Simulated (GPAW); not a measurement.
**Property calculation of GaBH₄O**

GaBH₄O, computed with PBE/dzp, RKS, scalar-relativistic datasets (GPAW 26.7.0).

The geometry comes from this level: GFN2-xTB.

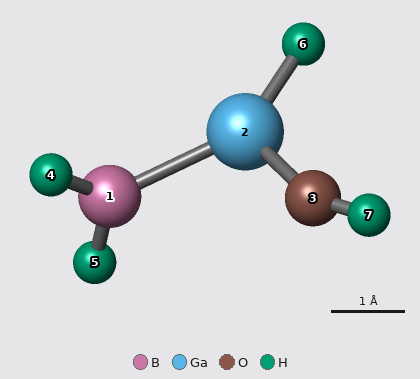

Fig. 1: The input geometry (ball-and-stick view, seen at a tilt; atoms are numbered from 1 in the order of the input). Sticks mark near contacts.

## Results in brief

- outcome: converged
- energy relative to the program's reference atoms: −26.1556 eV
- basis functions: 59
- largest force: 4.264 eV/Å
- HOMO: −5.83 eV
- LUMO: −3.25 eV
- dipole moment: 0.16 D
- hardware: 1 thread of Arm Neoverse V1, 24 GiB of memory available, shared host
- wall time: 12 s
- peak memory: 0.72 GiB

## Input (run.py)
```python
import numpy as np
from ase.io import read
from ase.units import Debye
from gpaw import GPAW

mol = read("gs.xyz")
mol.center(vacuum=4.5)

calculator = GPAW(mode="lcao", basis="dzp", h=0.18, xc="PBE", maxiter=150, txt="-")
mol.calc = calculator

energy = mol.get_potential_energy()
print(f"Energy = {energy:.5f} eV")
forces = mol.get_forces()
print("Forces (eV/Ang)")
for symbol, f in zip(mol.symbols, forces):
    print(f'{symbol:2} {f[0]:9.4f} {f[1]:9.4f} {f[2]:9.4f}')
dipole = mol.get_dipole_moment() / Debye
print(f"Dipole                  {np.linalg.norm(dipole):.3f} D")
homo, lumo = calculator.get_homo_lumo()
print(f"HOMO: {homo:.3f} eV")
print(f"LUMO = {lumo:.3f} eV")
print(f"Gap: {lumo - homo:.3f} eV")
```

## File gs.xyz
```
7

B     -1.486660     0.050800     0.110950
Ga     0.539700     0.022610     0.600380
O      1.382130    -0.098190    -0.900390
H     -2.080420    -0.945260    -0.026390
H     -2.012040     1.051540    -0.183600
H      1.513990     0.074810     1.868890
H      2.143310    -0.156310    -1.469840
```

Command:
```bash
python run.py > run.log
```

## Output
```
__  _  _
 | _ |_)|_||  |
 |__||  | ||/\| - 26.7.0

units:  Angstrom and eV
cores:  1
OpenMP: False

Versions:
  Python: 3.12.14
  ASE:    3.29.0
  Numpy:  2.5.5
  Scipy:  1.18.1
  Libxc:  7.0.0

        _gpaw.cpython-312-aarch64-linux-gnu.so

Input parameters:
  mode=LCAO(),
  basis={'default': 'dzp'},
  h=0.18,
  maxiter=150,
  xc=XC(name='PBE')
        .-------------------------------.
       /|                               |
      / |                               |
     /  |                               |
    /   |                               |
   /    |                               |
  /     |                               |
 *      |                               |
 |      |                               |
 |      |               H               |
 |      |                               |
 |      |       HB    Ga                |
 |      |      H        O               |
 |      |                H              |
 |      |                               |
 |      .-------------------------------.
 |     /                               /
 |    /                               /
 |   /                               /
 |  /                               /
 | /                               /
 |/                               /
 *-------------------------------*

Atoms  # Å, Bohr magnetons
|   | symbol |        x |        y |        z |    initial magnetic moments |
|---|--------|----------|----------|----------|-----------------------------|
| 0 |      B | 5.093760 | 5.496060 | 6.080790 | ( 0.0000,  0.0000,  0.0000) |
| 1 |     Ga | 7.120120 | 5.467870 | 6.570220 | ( 0.0000,  0.0000,  0.0000) |
| 2 |      O | 7.962550 | 5.347070 | 5.069450 | ( 0.0000,  0.0000,  0.0000) |
| 3 |      H | 4.500000 | 4.500000 | 5.943450 | ( 0.0000,  0.0000,  0.0000) |
| 4 |      H | 4.568380 | 6.496800 | 5.786240 | ( 0.0000,  0.0000,  0.0000) |
| 5 |      H | 8.094410 | 5.520070 | 7.838730 | ( 0.0000,  0.0000,  0.0000) |
| 6 |      H | 8.723730 | 5.288950 | 4.500000 | ( 0.0000,  0.0000,  0.0000) |

Unit cell  # Å
| periodic |         x |         y |         z |   lengths |    angles |
|----------|-----------|-----------|-----------|-----------|-----------|
|       no | 13.223730 |  0.000000 |  0.000000 | 13.223730 | 90.000000 |
|       no |  0.000000 | 10.996800 |  0.000000 | 10.996800 | 90.000000 |
|       no |  0.000000 |  0.000000 | 12.338730 | 12.338730 | 90.000000 |

Number of symmetries: 1
Symmetry operations  # r_c * U_cc + t_c -> r_c
|   | kind |            matrix            |
|---|------|------------------------------|
| 0 |  E   |  1, 0, 0,  0, 1, 0,  0, 0, 1 |

BZ-sampling:
  Number of BZ points: 1
  Number of IBZ points: 1

  Monkhorst-Pack size: [1, 1, 1]
  Monkhorst-Pack shift: [0, 0, 0]

K-points  # in reciprocal-cell coordinates
|   |                                coordinates |     weight |
|---|--------------------------------------------|------------|
| 0 | (  0.00000000,   0.00000000,   0.00000000) | 1.00000000 |

basis functions: 59
Spin-components: 1 (collinear spins)
Bands:           14
Projectors:      27
Spin-degeneracy: 2
Datatype:        <class 'float'>

  Storage: CPU
  Wave functions: 6_608 bytes (6_608 per core)

Parallelization:
  kpt:    1
  domain: 1
  band:   1

Density:
  Valence electrons: 16.0
  Components: 1
  Grid points: [72 60 68]
  Charge: 0.0  # |e|

Potential:
  Grid points: [72 60 68]

species:
  B:
    name:    Boron
    Z:       5.0
    valence: 3
    core:    2
    charge:  0.0  # [|e|]
    file:    B.PBE.gz
    compensation charges:
      type: gauss
      rc: 0.20  # [Å]
      lmax: 2
    cutoffs:
      filter: 1.14  # [Å]
      core: 1.38  # [Å]
    projectors
    | kind |    occ | energy [eV] | rcut [Å] |
    |------|--------|-------------|----------|
    |   2s |  2.000 |      -9.443 |    0.635 |
    |   2p |  1.000 |      -3.606 |    0.635 |
    |    s |        |      17.768 |    0.635 |
    |    p |        |      23.605 |    0.635 |
    |    d |        |       0.000 |    0.635 |

    LCAO basis set for B:
      Name: dzp
      File: B.dzp.basis.gz
      Number of radial functions: 5
      Number of spherical harmonics: 13
        l=0, rc=6.6719 Bohr: 2s-sz confined orbital
        l=1, rc=8.2188 Bohr: 2p-sz confined orbital
        l=0, rc=3.7500 Bohr: 2s-dz split-valence wave
        l=1, rc=4.6094 Bohr: 2p-dz split-valence wave
        l=2, rc=8.2188 Bohr: d-type Gaussian polarization
      Number of RI-basis functions 0

  Ga:
    name:    Gallium
    Z:       31.0
    valence: 3
    core:    28
    charge:  0.0  # [|e|]
    file:    Ga.PBE.gz
    compensation charges:
      type: gauss
      rc: 0.37  # [Å]
      lmax: 2
    cutoffs:
      filter: 2.06  # [Å]
      core: 4.17  # [Å]
    projectors
    | kind |    occ | energy [eV] | rcut [Å] |
    |------|--------|-------------|----------|
    |   4s |  2.000 |      -8.945 |    1.164 |
    |   4p |  1.000 |      -2.580 |    1.164 |
    |    s |        |      18.266 |    1.164 |
    |    p |        |      24.631 |    1.164 |
    |    d |        |       0.000 |    1.164 |

    LCAO basis set for Ga:
      Name: dzp
      File: Ga.dzp.basis.gz
      Number of radial functions: 5
      Number of spherical harmonics: 13
        l=0, rc=7.2656 Bohr: 4s-sz confined orbital
        l=1, rc=10.3438 Bohr: 4p-sz confined orbital
        l=0, rc=4.1406 Bohr: 4s-dz split-valence wave
        l=1, rc=6.0938 Bohr: 4p-dz split-valence wave
        l=2, rc=10.3438 Bohr: d-type Gaussian polarization
      Number of RI-basis functions 0

  O:
    name:    Oxygen
    Z:       8.0
    valence: 6
    core:    2
    charge:  0.0  # [|e|]
    file:    O.PBE.gz
    compensation charges:
      type: gauss
      rc: 0.21  # [Å]
      lmax: 2
    cutoffs:
      filter: 1.17  # [Å]
      core: 0.83  # [Å]
    projectors
    | kind |    occ | energy [eV] | rcut [Å] |
    |------|--------|-------------|----------|
    |   2s |  2.000 |     -23.961 |    0.688 |
    |   2p |  4.000 |      -9.029 |    0.598 |
    |    s |        |       3.251 |    0.688 |
    |    p |        |      18.182 |    0.598 |
    |    d |        |       0.000 |    0.619 |

    LCAO basis set for O:
      Name: dzp
      File: O.dzp.basis.gz
      Number of radial functions: 5
      Number of spherical harmonics: 13
        l=0, rc=4.3438 Bohr: 2s-sz confined orbital
        l=1, rc=5.3906 Bohr: 2p-sz confined orbital
        l=0, rc=2.2969 Bohr: 2s-dz split-valence wave
        l=1, rc=2.8906 Bohr: 2p-dz split-valence wave
        l=2, rc=5.3906 Bohr: d-type Gaussian polarization
      Number of RI-basis functions 0

  H:
    name:    Hydrogen
    Z:       1.0
    valence: 1
    core:    0
    charge:  0.0  # [|e|]
    file:    H.PBE.gz
    compensation charges:
      type: gauss
      rc: 0.15  # [Å]
      lmax: 2
    cutoffs:
      filter: 0.85  # [Å]
      core: 0.53  # [Å]
    projectors
    | kind |    occ | energy [eV] | rcut [Å] |
    |------|--------|-------------|----------|
    |   1s |  1.000 |      -6.494 |    0.476 |
    |    s |        |      20.717 |    0.476 |
    |    p |        |       0.000 |    0.476 |

    LCAO basis set for H:
      Name: dzp
      File: H.dzp.basis.gz
      Number of radial functions: 3
      Number of spherical harmonics: 5
        l=0, rc=6.4219 Bohr: 1s-sz confined orbital
        l=0, rc=3.6094 Bohr: 1s-dz split-valence wave
        l=1, rc=6.4219 Bohr: p-type Gaussian polarization
      Number of RI-basis functions 0

Reference energy: -55644.974046  # eV

eigensolver:
  <gpaw.new.lcao.eigensolver.LCAOEigensolver object at 0xee6acf47e8a0>
density mixing:
  MSR1-Mixer
  Pratt-step length: 0.05
  Maximum mixing coefficient: 0.75
  Old densities: 10
  SVD Regularization: 0.005
  Good broyden scale: 1.0
  Trust region scale: 1.0
  Backstep threshold: 4.0
  History deletion threshold: 6.0
  Fourier metric: weight=20.0, sigma=0.015

occupation numbers:
  # Zero width

FastPoissonSolver using
    Stencil: 6*3+1=19 point O(h^6) finite-difference Laplacian
    FFT axes: []
    FST axes: [np.int64(1), np.int64(2), np.int64(0)]

xc functional:
  name: PBE with 2 nearest neighbor stencil
interpolation: tri-quintic # 5. degree polynomial

        .-------------------------------.
       /|                               |
      / |                               |
     /  |                               |
    /   |                               |
   /    |                               |
  /     |                               |
 *      |                               |
 |      |                               |
 |      |               H               |
 |      |                               |
 |      |       HB    Ga                |
 |      |      H        O               |
 |      |                H              |
 |      |                               |
 |      .-------------------------------.
 |     /                               /
 |    /                               /
 |   /                               /
 |  /                               /
 | /                               /
 |/                               /
 *-------------------------------*

Atoms  # Å, Bohr magnetons
|   | symbol |        x |        y |        z |    initial magnetic moments |
|---|--------|----------|----------|----------|-----------------------------|
| 0 |      B | 5.093760 | 5.496060 | 6.080790 | ( 0.0000,  0.0000,  0.0000) |
| 1 |     Ga | 7.120120 | 5.467870 | 6.570220 | ( 0.0000,  0.0000,  0.0000) |
| 2 |      O | 7.962550 | 5.347070 | 5.069450 | ( 0.0000,  0.0000,  0.0000) |
| 3 |      H | 4.500000 | 4.500000 | 5.943450 | ( 0.0000,  0.0000,  0.0000) |
| 4 |      H | 4.568380 | 6.496800 | 5.786240 | ( 0.0000,  0.0000,  0.0000) |
| 5 |      H | 8.094410 | 5.520070 | 7.838730 | ( 0.0000,  0.0000,  0.0000) |
| 6 |      H | 8.723730 | 5.288950 | 4.500000 | ( 0.0000,  0.0000,  0.0000) |

Unit cell  # Å
| periodic |         x |         y |         z |   lengths |    angles |
|----------|-----------|-----------|-----------|-----------|-----------|
|       no | 13.223730 |  0.000000 |  0.000000 | 13.223730 | 90.000000 |
|       no |  0.000000 | 10.996800 |  0.000000 | 10.996800 | 90.000000 |
|       no |  0.000000 |  0.000000 | 12.338730 | 12.338730 | 90.000000 |

Number of symmetries: 1
Symmetry operations  # r_c * U_cc + t_c -> r_c
|   | kind |            matrix            |
|---|------|------------------------------|
| 0 |  E   |  1, 0, 0,  0, 1, 0,  0, 0, 1 |

BZ-sampling:
  Number of BZ points: 1
  Number of IBZ points: 1

  Monkhorst-Pack size: [1, 1, 1]
  Monkhorst-Pack shift: [0, 0, 0]

K-points  # in reciprocal-cell coordinates
|   |                                coordinates |     weight |
|---|--------------------------------------------|------------|
| 0 | (  0.00000000,   0.00000000,   0.00000000) | 1.00000000 |

basis functions: 59
Spin-components: 1 (collinear spins)
Bands:           14
Projectors:      27
Spin-degeneracy: 2
Datatype:        <class 'float'>

  Storage: CPU
  Wave functions: 6_608 bytes (6_608 per core)

Parallelization:
  kpt:    1
  domain: 1
  band:   1

Density:
  Valence electrons: 16.0
  Components: 1
  Grid points: [72 60 68]
  Charge: 0.0  # |e|

Potential:
  Grid points: [72 60 68]

species:
  B:
    name:    Boron
    Z:       5.0
    valence: 3
    core:    2
    charge:  0.0  # [|e|]
    file:    B.PBE.gz
    compensation charges:
      type: gauss
      rc: 0.20  # [Å]
      lmax: 2
    cutoffs:
      filter: 1.14  # [Å]
      core: 1.38  # [Å]
    projectors
    | kind |    occ | energy [eV] | rcut [Å] |
    |------|--------|-------------|----------|
    |   2s |  2.000 |      -9.443 |    0.635 |
    |   2p |  1.000 |      -3.606 |    0.635 |
    |    s |        |      17.768 |    0.635 |
    |    p |        |      23.605 |    0.635 |
    |    d |        |       0.000 |    0.635 |

    LCAO basis set for B:
      Name: dzp
      File: B.dzp.basis.gz
      Number of radial functions: 5
      Number of spherical harmonics: 13
        l=0, rc=6.6719 Bohr: 2s-sz confined orbital
        l=1, rc=8.2188 Bohr: 2p-sz confined orbital
        l=0, rc=3.7500 Bohr: 2s-dz split-valence wave
        l=1, rc=4.6094 Bohr: 2p-dz split-valence wave
        l=2, rc=8.2188 Bohr: d-type Gaussian polarization
      Number of RI-basis functions 0

  Ga:
    name:    Gallium
    Z:       31.0
    valence: 3
    core:    28
    charge:  0.0  # [|e|]
    file:    Ga.PBE.gz
    compensation charges:
      type: gauss
      rc: 0.37  # [Å]
      lmax: 2
    cutoffs:
      filter: 2.06  # [Å]
      core: 4.17  # [Å]
    projectors
    | kind |    occ | energy [eV] | rcut [Å] |
    |------|--------|-------------|----------|
    |   4s |  2.000 |      -8.945 |    1.164 |
    |   4p |  1.000 |      -2.580 |    1.164 |
    |    s |        |      18.266 |    1.164 |
    |    p |        |      24.631 |    1.164 |
    |    d |        |       0.000 |    1.164 |

    LCAO basis set for Ga:
      Name: dzp
      File: Ga.dzp.basis.gz
      Number of radial functions: 5
      Number of spherical harmonics: 13
        l=0, rc=7.2656 Bohr: 4s-sz confined orbital
        l=1, rc=10.3438 Bohr: 4p-sz confined orbital
        l=0, rc=4.1406 Bohr: 4s-dz split-valence wave
        l=1, rc=6.0938 Bohr: 4p-dz split-valence wave
        l=2, rc=10.3438 Bohr: d-type Gaussian polarization
      Number of RI-basis functions 0

  O:
    name:    Oxygen
    Z:       8.0
    valence: 6
    core:    2
    charge:  0.0  # [|e|]
    file:    O.PBE.gz
    compensation charges:
      type: gauss
      rc: 0.21  # [Å]
      lmax: 2
    cutoffs:
      filter: 1.17  # [Å]
      core: 0.83  # [Å]
    projectors
    | kind |    occ | energy [eV] | rcut [Å] |
    |------|--------|-------------|----------|
    |   2s |  2.000 |     -23.961 |    0.688 |
    |   2p |  4.000 |      -9.029 |    0.598 |
    |    s |        |       3.251 |    0.688 |
    |    p |        |      18.182 |    0.598 |
    |    d |        |       0.000 |    0.619 |

    LCAO basis set for O:
      Name: dzp
      File: O.dzp.basis.gz
      Number of radial functions: 5
      Number of spherical harmonics: 13
        l=0, rc=4.3438 Bohr: 2s-sz confined orbital
        l=1, rc=5.3906 Bohr: 2p-sz confined orbital
        l=0, rc=2.2969 Bohr: 2s-dz split-valence wave
        l=1, rc=2.8906 Bohr: 2p-dz split-valence wave
        l=2, rc=5.3906 Bohr: d-type Gaussian polarization
      Number of RI-basis functions 0

  H:
    name:    Hydrogen
    Z:       1.0
    valence: 1
    core:    0
    charge:  0.0  # [|e|]
    file:    H.PBE.gz
    compensation charges:
      type: gauss
      rc: 0.15  # [Å]
      lmax: 2
    cutoffs:
      filter: 0.85  # [Å]
      core: 0.53  # [Å]
    projectors
    | kind |    occ | energy [eV] | rcut [Å] |
    |------|--------|-------------|----------|
    |   1s |  1.000 |      -6.494 |    0.476 |
    |    s |        |      20.717 |    0.476 |
    |    p |        |       0.000 |    0.476 |

    LCAO basis set for H:
      Name: dzp
      File: H.dzp.basis.gz
      Number of radial functions: 3
      Number of spherical harmonics: 5
        l=0, rc=6.4219 Bohr: 1s-sz confined orbital
        l=0, rc=3.6094 Bohr: 1s-dz split-valence wave
        l=1, rc=6.4219 Bohr: p-type Gaussian polarization
      Number of RI-basis functions 0

Reference energy: -55644.974046  # eV

eigensolver:
  <gpaw.new.lcao.eigensolver.LCAOEigensolver object at 0xee6acd3bcb30>
density mixing:
  MSR1-Mixer
  Pratt-step length: 0.05
  Maximum mixing coefficient: 0.75
  Old densities: 10
  SVD Regularization: 0.005
  Good broyden scale: 1.0
  Trust region scale: 1.0
  Backstep threshold: 4.0
  History deletion threshold: 6.0
  Fourier metric: weight=20.0, sigma=0.015

occupation numbers:
  # Zero width

FastPoissonSolver using
    Stencil: 6*3+1=19 point O(h^6) finite-difference Laplacian
    FFT axes: []
    FST axes: [np.int64(1), np.int64(2), np.int64(0)]

xc functional:
  name: PBE with 2 nearest neighbor stencil
interpolation: tri-quintic # 5. degree polynomial

Initialization done in: 5.088 s

convergence criteria:
- Maximum [total energy] change in last 3 cyles: 0.0005 eV / valence electron
- Maximum integral of absolute [dens]ity change: 0.0001 electrons / valence electron
- Maximum integral of absolute [eigenst]ate change: 4e-08 eV^2 / valence electron
maximum number of iterations: 150

SCF iterations
|iter     |     time |      energy | eigst |  dens |
|---------|----------|-------------|-------|-------|
|iter:   1| 00:00:05 |  -28.996816 |      c|       |
|iter:   2| 00:00:06 |  -28.407657 |      c| -0.59 |
|iter:   3| 00:00:06 |  -26.241961 |      c| -0.62 |
|iter:   4| 00:00:07 |  -26.190408 |      c| -1.19 |
|iter:   5| 00:00:08 |  -26.156008 |      c| -1.52 |
|iter:   6| 00:00:08 |  -26.155616 |      c| -2.12 |
|iter:   7| 00:00:09 |  -26.155592c|      c| -2.69 |
|iter:   8| 00:00:10 |  -26.155584c|      c| -3.39 |
|iter:   9| 00:00:11 |  -26.155584c|      c| -4.24c|

Converged in 9 steps
SCF loop duration: 5.718 s (0.635 s/step)
Energy contributions relative to reference atoms: (reference = -55644.974046)

Energy contributions:
  Kinetic:          54.689517
  Coulomb:         -51.216805
  Zero:              0.348474
  External:          0.000000
  Xc:              -29.976770
  Entropy:           0.000000
  Spinorbit:         0.000000
  ----------------------------
  Free energy:     -26.155584
  Extrapolated:    -26.155584

dipole moment: (-0.029787, 0.000759, -0.012746)  # |e|*Ang

Fermi level: -4.539
Eigenvalues  # (at kpt = [0.000, 0.000, 0.000])
| band index |      eig [eV] | occ [0-2] |
|------------|---------------|-----------|
|          0 |       -23.482 |     2.000 |
|          1 |       -13.207 |     2.000 |
|          2 |       -12.075 |     2.000 |
|          3 |        -8.892 |     2.000 |
|          4 |        -8.712 |     2.000 |
|          5 |        -7.221 |     2.000 |
|          6 |        -6.901 |     2.000 |
|          7 |        -5.828 |     2.000 |
|          8 |        -3.250 |     0.000 |
|          9 |        -1.306 |     0.000 |
|         10 |         0.647 |     0.000 |
|         11 |         1.296 |     0.000 |
|         12 |         3.241 |     0.000 |
|         13 |         3.734 |     0.000 |

Gap: 2.578 eV
Transition (v -> c):
  (s=0, k=0, n=7, [0.00, 0.00, 0.00]) -> (s=0, k=0, n=8, [0.00, 0.00, 0.00])
No difference between direct/indirect transitions
vacuum-level: 0.000  # V
Energy = -26.15558 eV

Forces  # eV/Ang
|        x |        y |        z |
|----------|----------|----------|
|  1.33365 | -0.01033 |  0.31407 |  # B    0
| -1.71017 |  0.29652 |  3.89521 |  # Ga   1
|  0.72553 | -0.29873 | -3.77513 |  # O    2
| -0.80090 | -1.23771 | -0.09401 |  # H    3
| -0.71504 |  1.24917 | -0.28703 |  # H    4
|  0.00393 |  0.02232 |  0.32693 |  # H    5
|  1.16810 | -0.05821 | -0.30604 |  # H    6

Force computation time: 0.292  # s
Forces (eV/Ang)
B     1.3336   -0.0103    0.3141
Ga   -1.7102    0.2965    3.8952
O     0.7255   -0.2987   -3.7751
H    -0.8009   -1.2377   -0.0940
H    -0.7150    1.2492   -0.2870
H     0.0039    0.0223    0.3269
H     1.1681   -0.0582   -0.3060
Dipole                  0.156 D
HOMO: -5.828 eV
LUMO = -3.250 eV
Gap: 2.578 eV
```

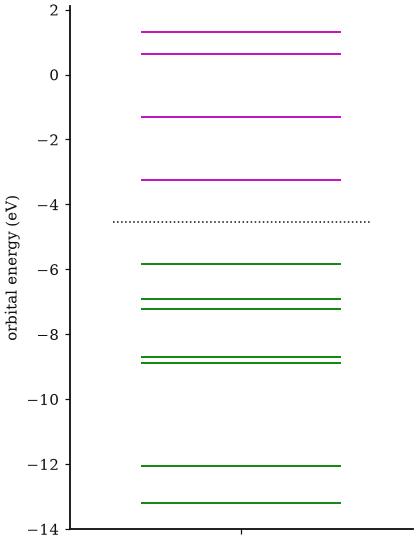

Fig. 2: Orbital energies near the frontier; the dotted line parts filled from empty levels, and levels within 0.02 eV of each other stand side by side. Highest filled −5.83 eV, lowest empty −3.25 eV, 2.58 eV apart.
